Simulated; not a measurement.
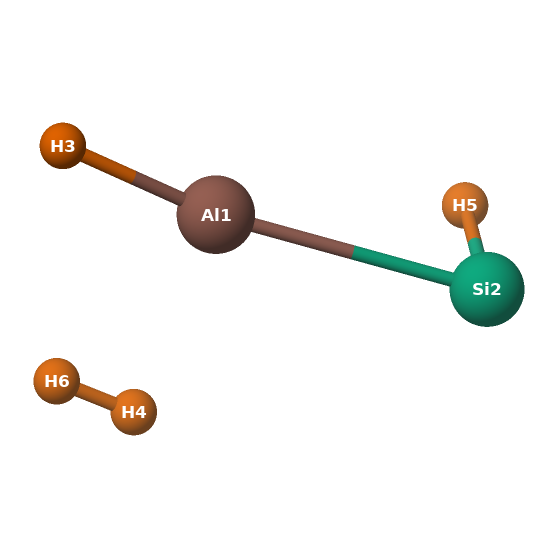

Atoms carry their numbers in the input. Charge +1, singlet. The geometry was computed by an optimisation with PBE-D4/def2-SVP. No frequency run is at hand to confirm it as a minimum.

List the bonds and their lengths.

```csv
bond,length (Å)
Al1–Si2,2.558
Al1–H3,1.593
Si2–H5,1.554
H4–H6,0.786
```

The run behind this (6 atoms in its input) needed 12 s on 2 threads of Arm Neoverse V1. The host was shared with other jobs. The program was a development build.
